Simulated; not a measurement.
# STM images of Au(511)

Constant-current images of Au(511), simulated with PBE-D3(BJ), 22 × 8 k-points in the plane, at a sample bias of −0.3 V and +0.3 V. Heights count from the topmost atom.

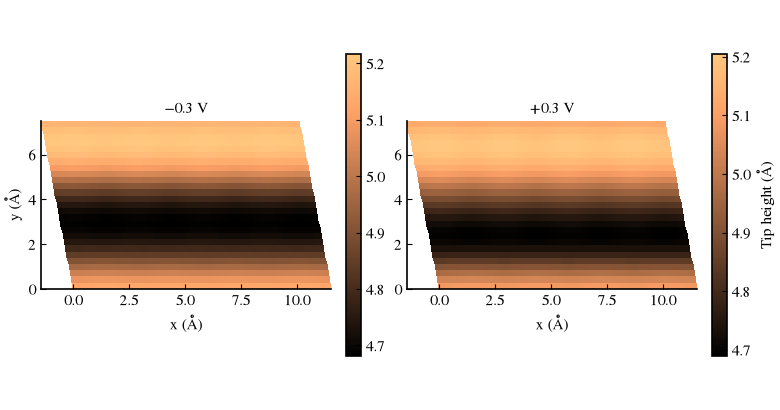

At −0.3 V, where electrons tunnel out of filled states of the sample, the tip stands highest along rows of Au atoms, the edges of this face's steps, and its height varies by 0.53 Å. At +0.3 V, where electrons tunnel into empty states of the sample, the tip stands highest along rows of Au atoms, the edges of this face's steps, and its height varies by 0.51 Å. Both polarities show the maximum at the same kind of site. The images rest on the density of states at the tip's centre (Tersoff–Hamann), without a real tip's shape or forces.

Measured cost: 4.3 min on 4 threads of Arm Neoverse V2, shared host (SCF and DOS, PBE-D3(BJ), Au, 11 atoms, k-mesh 22×8×1, cutoff 420 eV).
